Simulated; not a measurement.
## Molecular dynamics of Si2N3H9 (part 3 of 3)

The same run, continued: Si2N3H9; RKS PBE/STO-3G. One setting was made poor on purpose. It belongs to a series of runs on one base structure; here: dynamics from the start.

Geometry of the input (Å):
```
Si -0.0080  -0.0382  -0.0221
Si -0.0636  -0.0317  2.2571
H  -1.3173  -0.5682  2.7673
H  1.0212  -0.8260  2.8144
H  0.0819  1.3210  2.7764
N  1.5603  0.1479  -0.9011
H  2.1039  -0.7564  -0.7571
H  2.1650  0.8525  -0.3801
N  -1.1158  1.2632  -0.6006
H  -0.9293  2.1427  -0.0323
H  -0.7821  1.5487  -1.5700
N  -0.5317  -1.6620  -0.5922
H  -1.5406  -1.7963  -0.2819
H  -0.6381  -1.5973  -1.6496
```

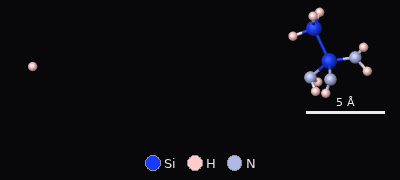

*The geometry at step 33 of the log (ball-and-stick view, seen at a tilt).*

## Trajectory as extended XYZ, continued
```
14
Properties=species:S:1:pos:R:3:forces:R:3 step=26 time_fs=52.0 energy=-20106.44672 temperature=4140.8
Si   -0.1700   -0.1750   -0.0417    0.5095  -1.0307  -1.2908
Si    0.2712   -0.5444    2.2617    1.7584   2.6346  -3.0069
H    -0.9892   -0.6230    2.8092   -1.7747  -0.3247   1.4996
H     1.2867   -1.4271    2.6406    0.4402  -2.0264   0.1612
H     1.0803    0.6281    2.6400   -1.0042   0.2228   0.0497
N     1.3423    0.6345   -0.8414   -1.8110   1.0294  -1.4704
H     1.0685    0.9640   -1.8868   -0.5739   0.0616   2.0241
H     1.9207   -0.1146   -1.2390    1.8568  -2.2072   0.1774
N    -1.5308    0.8961   -0.5258   -0.9508   0.9322  -0.3257
H     6.0302   11.6172    7.0776    0.0000  -0.0001   0.0000
H    -1.1987    1.4623   -1.4449    0.1490  -0.7924   1.0650
N    -0.9984   -1.6942   -0.8293    4.4920   3.6489   7.0543
H    -1.0673   -2.3990   -0.0747   -1.1193  -1.1883  -1.4947
H    -1.2152   -1.5415   -1.7512   -1.9722  -0.9596  -4.4428
14
Properties=species:S:1:pos:R:3:forces:R:3 step=27 time_fs=54.0 energy=-20106.97021 temperature=4038.4
Si   -0.1875   -0.1982   -0.0353    0.5081  -0.3725  -1.8393
Si    0.2653   -0.5740    2.2508   -2.2088   1.4145  -1.7906
H    -1.0434   -0.6387    2.9397    0.6932  -0.1461  -0.0164
H     1.2173   -1.4888    2.6690    0.8682  -2.1007   0.2118
H     0.9903    0.5796    2.6094    0.1243   1.4031   0.4406
N     1.3512    0.6569   -0.8448   -2.0216   0.2124  -0.1746
H     0.9689    1.0398   -1.8056   -0.2375   0.0442   1.0847
H     1.8941   -0.1027   -1.3018    1.3194  -1.6109  -0.1117
N    -1.5482    0.8783   -0.5461   -1.5190  -0.7359   2.0503
H     6.3182   12.0484    7.4239    0.0000  -0.0001   0.0000
H    -1.2929    1.4488   -1.4006    1.0793   0.4499  -0.9919
N    -1.0027   -1.7097   -0.8206    3.6555   4.0968   2.9760
H    -1.1523   -2.3979   -0.0721   -1.1583  -1.4243  -1.0025
H    -1.2386   -1.6065   -1.8037   -1.1028  -1.2303  -0.8364
14
Properties=species:S:1:pos:R:3:forces:R:3 step=28 time_fs=56.0 energy=-20107.08054 temperature=4099.8
Si   -0.2039   -0.2228   -0.0273    0.5152   0.3513  -2.0512
Si    0.2539   -0.6030    2.2390   -2.6558  -0.9654   0.0548
H    -1.0584   -0.6691    3.0737    1.6990  -0.0373  -1.1302
H     1.1870   -1.6228    2.7184   -0.2906  -0.2915  -0.5278
H     0.9024    0.5690    2.5797    0.8279   1.8842   0.6482
N     1.3534    0.6838   -0.8545    0.5045  -3.8335   1.6728
H     0.8626    1.0922   -1.6723   -0.7352   0.6333  -1.7584
H     1.9269   -0.1637   -1.3629   -1.0776   1.6677   0.8546
N    -1.5726    0.8650   -0.5553   -1.4467  -1.4456   2.8164
H     6.5941   12.4533    7.7616    0.0000  -0.0001   0.0000
H    -1.3438    1.4456   -1.3920    1.3312   0.8241  -1.5683
N    -0.9975   -1.7123   -0.8023    1.8193   2.6246  -2.0592
H    -1.3007   -2.4294   -0.1306   -0.8813  -1.0634  -0.2601
H    -1.3017   -1.7362   -1.8861    0.3900  -0.3484   3.3085
14
Properties=species:S:1:pos:R:3:forces:R:3 step=29 time_fs=58.0 energy=-20107.10949 temperature=3642.1
Si   -0.2201   -0.2526   -0.0237    0.8223   1.1352  -1.8144
Si    0.2382   -0.6329    2.2288   -1.4334  -1.0541   1.3483
H    -0.9947   -0.6904    3.1628    1.2345  -0.0439  -1.4235
H     1.1398   -1.7393    2.7656   -0.7392   0.8857  -1.0586
H     0.8369    0.6052    2.5762    0.6236   0.7846   0.3239
N     1.3556    0.6997   -0.8586   -0.8563  -3.0177   0.9070
H     0.7399    1.1358   -1.6346    0.5736  -0.2872  -0.6586
H     1.9275   -0.1384   -1.3861   -1.2919   1.6874   0.4696
N    -1.6010    0.8516   -0.5512   -0.7326   0.0833   0.4907
H     6.8764   12.8362    8.0860    0.0000  -0.0001   0.0000
H    -1.3389    1.4899   -1.4336    0.6827  -0.8144   0.7612
N    -0.9864   -1.7058   -0.7901   -0.7289  -1.6482  -1.6029
H    -1.4755   -2.4759   -0.2076    0.7042   1.1297  -0.3836
H    -1.3613   -1.8746   -1.8406    1.1413   1.1597   2.6410
14
Properties=species:S:1:pos:R:3:forces:R:3 step=30 time_fs=60.0 energy=-20106.71396 temperature=2992.7
Si   -0.2332   -0.2850   -0.0274    1.0661   1.8531  -1.2876
Si    0.2212   -0.6661    2.2242    0.0188   0.3372   1.0538
H    -0.8826   -0.6939    3.1949   -0.3046  -0.1593  -0.7300
H     1.0578   -1.8071    2.7648   -0.3167   0.9253  -1.0556
H     0.7849    0.6456    2.5832    0.3888  -0.5227  -0.0830
N     1.3624    0.7102   -0.8549   -3.8436  -0.3527   0.7944
H     0.6436    1.1469   -1.6289    1.9428  -0.8270   0.6866
H     1.8936   -0.0357   -1.4031    0.0474  -0.4721  -0.8070
N    -1.6304    0.8401   -0.5388   -0.0702   0.8024  -0.6514
H     7.1445   13.1854    8.3727    0.0000   0.0000   0.0000
H    -1.3227    1.5167   -1.4480    0.1915  -1.5887   1.8256
N    -0.9767   -1.7019   -0.7817   -1.3812  -3.1174   0.7939
H    -1.6079   -2.4530   -0.3053    1.5271   1.4192   1.2440
H    -1.3951   -1.9438   -1.6968    0.7338   1.7028  -1.7837
14
Properties=species:S:1:pos:R:3:forces:R:3 step=31 time_fs=62.0 energy=-20105.91605 temperature=3351.1
Si   -0.2447   -0.3121   -0.0385    1.1479   2.4266  -0.5446
Si    0.2023   -0.7021    2.2226    1.3406   1.7525  -1.3040
H    -0.7621   -0.7115    3.1928   -2.7061  -0.2340   1.1316
H     0.9615   -1.8428    2.7052    0.6882   0.0536  -0.6128
H     0.7243    0.6483    2.5649    0.6034  -0.9134  -0.1537
N     1.3626    0.7221   -0.8428   -3.9302  -0.3421   1.0555
H     0.6405    1.1263   -1.5951    1.3240  -0.0288   0.4144
H     1.8865    0.0643   -1.4763    0.5373  -1.2221  -0.7858
N    -1.6615    0.8330   -0.5248    0.4688   0.6631  -0.6631
H     7.3914   13.5353    8.6624    0.0000   0.0000   0.0000
H    -1.3085    1.5133   -1.4117   -0.0431  -1.4834   1.7088
N    -0.9719   -1.7036   -0.7660    0.4523  -1.9019   3.2496
H    -1.6730   -2.3732   -0.3721    0.6209   0.0719   3.3337
H    -1.3904   -1.9401   -1.5951   -0.5042   1.1580  -6.8296
14
Properties=species:S:1:pos:R:3:forces:R:3 step=32 time_fs=64.0 energy=-20106.24615 temperature=3266.5
Si   -0.2505   -0.3321   -0.0543    1.0469   3.3335   0.3162
Si    0.1824   -0.7352    2.2169    0.7688   2.2591  -2.1543
H    -0.7272   -0.7430    3.2284   -2.9544  -0.2787   1.3740
H     0.9016   -1.8882    2.6139    1.3314  -0.6185  -0.2530
H     0.6717    0.6174    2.5292    0.9698  -0.6444   0.0008
N     1.3516    0.7327   -0.8255   -0.3533  -3.0262   0.7078
H     0.6988    1.1130   -1.5411   -1.0872   1.5776  -1.4313
H     1.9285    0.1376   -1.5884   -0.6814  -0.0327   1.4531
N    -1.6898    0.8270   -0.5141    0.7005  -0.4443   0.4720
H     7.6116   13.9058    8.9907    0.0000   0.0000   0.0000
H    -1.2897    1.4678   -1.3336    0.1566  -0.3976   0.3909
N    -0.9734   -1.7124   -0.7375   -2.2137  -3.5892  -3.7421
H    -1.7120   -2.3173   -0.3208    0.3556   0.0238   2.2891
H    -1.4190   -1.9044   -1.7235    1.9604   1.8377   0.5767
14
Properties=species:S:1:pos:R:3:forces:R:3 step=33 time_fs=66.0 energy=-20106.30475 temperature=3250.7
Si   -0.2492   -0.3459   -0.0686    0.6402   3.5261   0.9213
Si    0.1634   -0.7644    2.2045   -1.1247   1.2447  -0.1174
H    -0.8018   -0.7699    3.3176   -0.6164  -0.3049  -0.9286
H     0.9006   -1.9635    2.5044    0.8872  -0.0411  -0.1956
H     0.6675    0.5624    2.4900    1.1893  -0.1637   0.2586
N     1.3386    0.7306   -0.8076    0.5212  -3.0933  -0.7056
H     0.7050    1.1696   -1.5195   -0.9468   1.4236  -1.0437
H     1.9810    0.2065   -1.6531   -1.6309   0.3072   2.5429
N    -1.7121    0.8118   -0.5004    0.2339  -2.2088   2.3567
H     7.8137   14.2680    9.3119    0.0000   0.0000   0.0000
H    -1.2585    1.4034   -1.2322    0.9811   1.4762  -1.7618
N    -0.9872   -1.7303   -0.7172   -2.6020  -3.4508  -5.2602
H    -1.7425   -2.2893   -0.2112    0.7818   0.5684   0.3201
H    -1.3930   -1.7907   -1.8214    1.6861   0.7164   3.6134
14
Properties=species:S:1:pos:R:3:forces:R:3 step=34 time_fs=68.0 energy=-20106.60945 temperature=2978.9
Si   -0.2490   -0.3547   -0.0774    0.3913   2.8866   1.1341
Si    0.1465   -0.7934    2.1901   -1.8389   0.1360   0.9579
H    -0.8807   -0.7940    3.3879    0.8447  -0.3486  -2.2705
H     0.9380   -2.0232    2.3819    0.2290   0.6541  -0.0525
H     0.6903    0.4982    2.4533    1.3237   0.3218   0.5194
N     1.3227    0.7198   -0.7934   -1.4165  -0.4758  -2.3018
H     0.6751    1.3059   -1.5333    1.0527  -0.6400   1.3290
H     1.9913    0.2854   -1.6332   -1.5820  -0.2405   1.9464
N    -1.7292    0.7818   -0.4789    1.1271  -1.1329   0.9342
H     8.0217   14.6112    9.5924    0.0000   0.0000   0.0000
H    -1.2103    1.3983   -1.2050    0.0381   0.6518  -0.5918
N    -1.0088   -1.7586   -0.7089    0.0645  -1.2056  -3.4901
H    -1.7298   -2.2463   -0.1216   -0.1458   0.0832  -0.3849
H    -1.2991   -1.6425   -1.7696   -0.0878  -0.6900   2.2706
14
Properties=species:S:1:pos:R:3:forces:R:3 step=35 time_fs=70.0 energy=-20106.10935 temperature=2768.6
Si   -0.2507   -0.3592   -0.0811    0.5455   2.2339   1.2812
Si    0.1317   -0.8188    2.1771   -1.2430  -0.0010   0.8232
H    -0.9119   -0.8243    3.3788    1.1624  -0.3051  -2.3287
H     0.9646   -2.0584    2.2558   -0.2197   0.9236   0.1811
H     0.7669    0.4428    2.4134    1.0629   0.1544   0.6472
N     1.3009    0.7114   -0.7838   -3.8327   1.8499  -0.2431
H     0.6809    1.4366   -1.4897    1.5061  -1.8385   2.0003
H     1.9479    0.3692   -1.5445    0.3159  -1.5662  -0.6052
N    -1.7401    0.7479   -0.4521    2.2631   0.7248  -1.1660
H     8.2281   14.9388    9.8416    0.0000   0.0000   0.0000
H    -1.1737    1.4319   -1.2265   -1.3495  -0.9911   1.3239
N    -1.0284   -1.7940   -0.7069    4.1999  -0.7222   3.6117
H    -1.7221   -2.1875   -0.0799   -1.5446  -0.6042   0.0477
H    -1.2157   -1.5348   -1.6034   -2.8663   0.1416  -5.5732
14
Properties=species:S:1:pos:R:3:forces:R:3 step=36 time_fs=72.0 energy=-20106.41491 temperature=2601.6
Si   -0.2545   -0.3607   -0.0828    0.8549   2.3425   1.6982
Si    0.1193   -0.8391    2.1712    0.9244   1.3239  -0.7379
H    -0.8954   -0.8533    3.2630    0.2517  -0.2086  -0.9035
H     0.9500   -2.0679    2.1374   -0.2765   0.5694   0.4452
H     0.9189    0.4047    2.3725   -0.0174  -1.0000   0.5973
N     1.2724    0.7088   -0.7740   -4.6149   1.7948   2.1330
H     0.7382    1.5150   -1.3607    0.7634  -1.5672   1.1794
H     1.9357    0.4237   -1.4773    1.7303  -2.0671  -2.1157
N    -1.7427    0.7169   -0.4298    2.3159   1.3295  -1.7001
H     8.4307   15.2658   10.0604    0.0000  -0.0001  -0.0001
H    -1.1741    1.4412   -1.2088   -1.6488  -1.4110   1.7135
N    -1.0370   -1.8258   -0.6915    3.6801   0.2209  -0.9900
H    -1.7688   -2.1579   -0.0500   -1.5854  -0.0692  -0.3241
H    -1.2165   -1.4252   -1.6305   -2.3777  -1.2577  -0.9954
14
Properties=species:S:1:pos:R:3:forces:R:3 step=37 time_fs=74.0 energy=-20106.44210 temperature=2330.9
Si   -0.2633   -0.3608   -0.0782    0.9550   2.7118   1.8494
Si    0.1142   -0.8522    2.1732    4.1978   2.2435  -3.8080
H    -0.8574   -0.8857    3.1151   -2.2807  -0.1677   1.9745
H     0.9115   -2.0607    2.0399   -0.0821  -0.1672   0.5903
H     1.0838    0.3226    2.3533   -0.9678  -1.4119   0.6216
N     1.2351    0.7148   -0.7655   -0.5187  -2.0765   1.2732
H     0.8068    1.5657   -1.1950   -0.5335   0.4460  -0.5916
H     2.0001    0.4150   -1.4702   -1.0551  -0.4596   0.4707
N    -1.7356    0.6926   -0.4186    1.2927   0.5741  -0.7099
H     8.6229   15.5798   10.2491    0.0000  -0.0001  -0.0001
H    -1.2207    1.4086   -1.1344   -0.8864  -0.4653   0.6575
N    -1.0373   -1.8517   -0.6772    0.6678   0.0791  -3.1232
H    -1.8738   -2.1555   -0.0177    0.5519   1.1072  -1.8130
H    -1.2730   -1.3680   -1.7094   -1.3409  -2.4134   2.6085
14
Properties=species:S:1:pos:R:3:forces:R:3 step=38 time_fs=76.0 energy=-20106.44818 temperature=2428.8
Si   -0.2756   -0.3579   -0.0669    0.9712   2.8318   1.5610
Si    0.1161   -0.8575    2.1687    4.6444   1.7941  -4.0272
H    -0.8942   -0.9368    3.0518   -2.4631  -0.1178   2.2734
H     0.8818   -2.0646    1.9753   -0.1250  -0.5936   0.5554
H     1.2221    0.1674    2.3718   -1.2892  -0.8281   0.6789
N     1.1929    0.7124   -0.7637    0.1759  -2.4973   0.4409
H     0.8287    1.6598   -1.0449   -0.0578  -0.1225  -0.5715
H     2.0274    0.4045   -1.4362   -2.1590   0.4082   1.1766
N    -1.7274    0.6729   -0.4069   -0.6821  -1.8895   1.6805
H     8.7860   15.8661   10.4302   -0.0001  -0.0001  -0.0001
H    -1.2919    1.3745   -1.0276    0.8456   2.1377  -1.7241
N    -1.0340   -1.8796   -0.6744   -1.2684  -0.0924  -3.0819
H    -1.9628   -2.1045   -0.0433    1.7369   1.1685  -1.7648
H    -1.3707   -1.3821   -1.6959   -0.3293  -2.1988   2.8030
14
Properties=species:S:1:pos:R:3:forces:R:3 step=39 time_fs=78.0 energy=-20107.13146 temperature=2727.9
Si   -0.2870   -0.3502   -0.0534    1.3449   2.3630   0.8408
Si    0.1210   -0.8579    2.1554    1.3929   0.0027  -1.4923
H    -1.0284   -1.0012    3.0639    0.5228   0.2134  -0.0513
H     0.8814   -2.0777    1.9344   -0.5103  -0.5592   0.4615
H     1.2999   -0.0213    2.4237   -0.7980   0.3484   0.8146
N     1.1494    0.6978   -0.7643   -2.2863   0.6687   1.0344
H     0.8330    1.7717   -0.8904    0.9234  -2.8791  -0.1613
H     1.9770    0.4290   -1.3632   -0.5340   0.0487   0.0055
N    -1.7254    0.6504   -0.3864   -0.8237  -0.6010   0.6973
H     8.8996   16.1277   10.6318   -0.0001  -0.0001  -0.0001
H    -1.3392    1.4349   -0.9902    0.3868   0.9744  -0.6864
N    -1.0315   -1.9117   -0.6787   -1.0040   0.0526  -1.6509
H    -1.9808   -1.9823   -0.1322    1.0347   0.1620   0.2158
H    -1.4932   -1.4651   -1.5652    0.3509  -0.7945  -0.0275
14
Properties=species:S:1:pos:R:3:forces:R:3 step=40 time_fs=80.0 energy=-20106.06226 temperature=2401.9
Si   -0.2962   -0.3386   -0.0411    2.0187   1.7145  -0.2106
Si    0.1268   -0.8539    2.1406   -0.8357  -1.5087  -0.1873
H    -1.1254   -1.0662    3.0674    2.0277   0.4800  -1.0713
H     0.8769   -2.0830    1.8926   -0.7854  -0.6267   0.2885
H     1.3370   -0.2030    2.5236   -0.0190   1.3460   0.9571
N     1.1030    0.6847   -0.7582   -6.0524   2.4295   3.2796
H     0.8552    1.7881   -0.7570    0.8223  -3.2599  -0.2749
H     1.9015    0.4707   -1.2635    3.5332  -1.1504  -2.3289
N    -1.7267    0.6272   -0.3657   -0.9406   2.2948  -1.1555
H     8.9881   16.3715   10.8399   -0.0001  -0.0001  -0.0001
H    -1.3932    1.5435   -0.9934   -0.3495  -1.8368   1.2231
N    -1.0274   -1.9439   -0.6835    2.2202  -0.3965   0.2830
H    -1.9369   -1.8531   -0.2195   -1.7233  -0.7504   4.2120
H    -1.6302   -1.6031   -1.4241    0.0840   1.2646  -5.0148
```

## Key numbers

```tsv
quantity	value
outcome	finished
mean temperature over the second half	3864 K
trajectory	40 steps, 80 fs
ensemble	nvt_langevin
temperature in the input	2000.0 K
time step	2.0 fs
potential energy (last step)	−20106.0623 eV
mean-field energy (last step)	−20106.0623 eV
largest force (length of the vector) (last step)	7.300 eV/Å
wall time	2.2 min
peak memory	0.098 GiB
```

A deliberately poor setting: time step. So short a trajectory is not equilibrated. The logged temperature at the start can lie below the typed one, since it is counted over all degrees of freedom. The mean temperature stays far from the 2000 K of the thermostat over the second half: the run isn't equilibrated.

Hardware used: one thread of Arm Neoverse V1. The host was shared with other jobs. The program was a development build.
